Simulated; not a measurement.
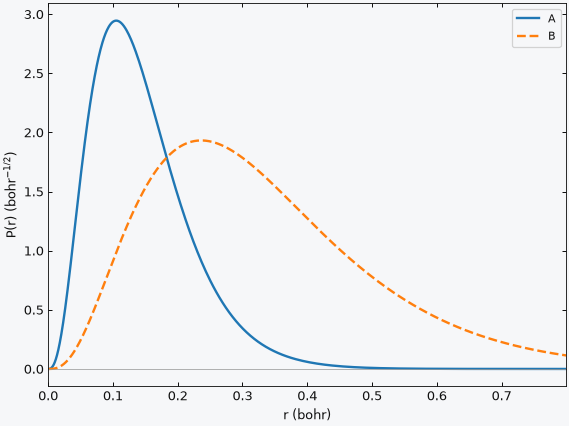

Two nuclei with the same 25 electrons, [Ar] 3d5 4s2 (high spin), were computed: Am⁷⁰⁺; Sn²⁵⁺. Level of theory: scalar-relativistic Kohn-Sham, r2SCAN, spin-polarised, spherical densities, finite nucleus. Computed with the in-house radial solver.

The plot shows P(r) = r R(r) of the 3d up orbital in both runs (large components where relativistic).

### Which curve belongs to which run?

A is Am⁷⁰⁺ (⟨r⟩ = 0.125 bohr, eigenvalue −8780 eV); B is Sn²⁵⁺ (⟨r⟩ = 0.286 bohr, eigenvalue −1393 eV). The larger nuclear charge pulls the orbital in.

Run times: of two timed runs behind this, the shorter took 0.17 s of wall time and the longer 0.18 s, on one thread (processor not recorded).
